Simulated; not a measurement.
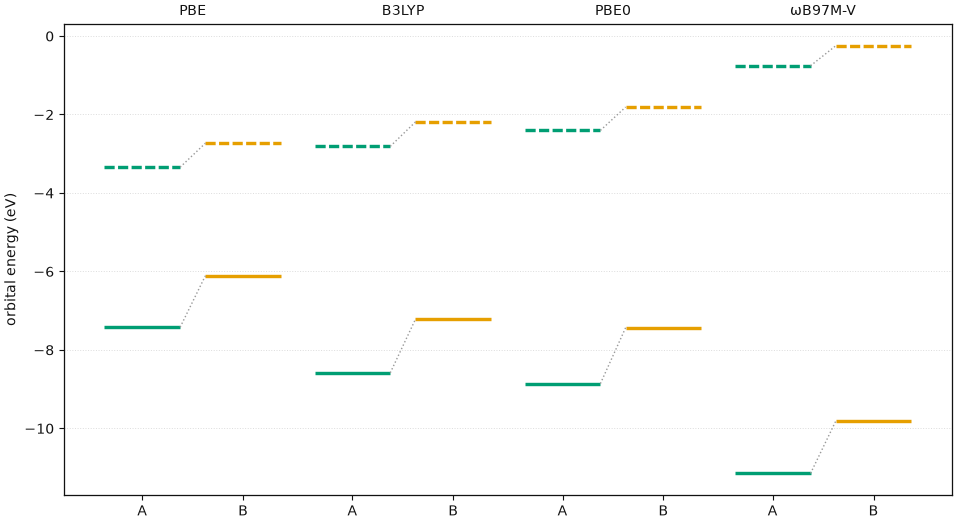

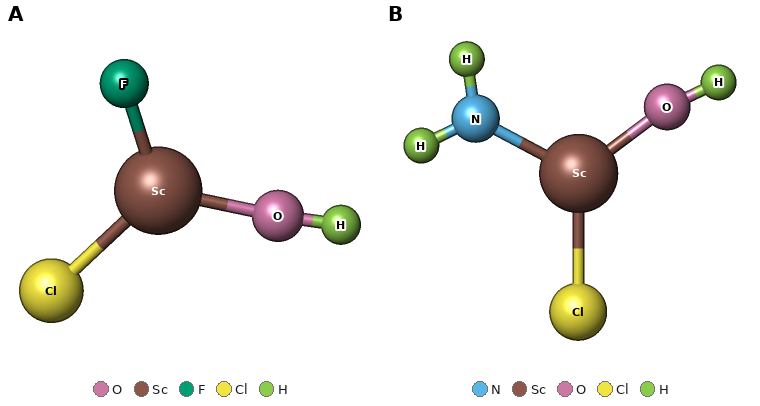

One change: A, ScHOClF (SMILES [OH][Sc]([F])[Cl]), becomes B, ScNH₃OCl (SMILES [NH2][Sc]([OH])[Cl]). F on Sc is replaced by NH₂. HOMO (solid) and LUMO (dashed) computed in def2-TZVPP at PBE0-D4/def2-TZVP geometries, both minima by their frequencies, gas phase.

Question: What does the change do to HOMO and LUMO?

Answer: PBE: the HOMO rises by 1.31 eV, the LUMO rises by 0.61 eV, and the separation goes from 4.08 to 3.38 eV. B3LYP: the HOMO rises by 1.37 eV, the LUMO rises by 0.62 eV, and the separation goes from 5.77 to 5.03 eV. PBE0: the HOMO rises by 1.42 eV, the LUMO rises by 0.60 eV, and the separation goes from 6.45 to 5.63 eV. ωB97M-V: the HOMO rises by 1.33 eV, the LUMO rises by 0.51 eV, and the separation goes from 10.39 to 9.57 eV.

Question: Do the functionals agree on the effect?

Answer: They agree on the direction for both levels; the HOMO shift lies between 1.31 and 1.42 eV and the LUMO shift between 0.51 and 0.62 eV, while the separations themselves differ by up to 6.3 eV between functionals.
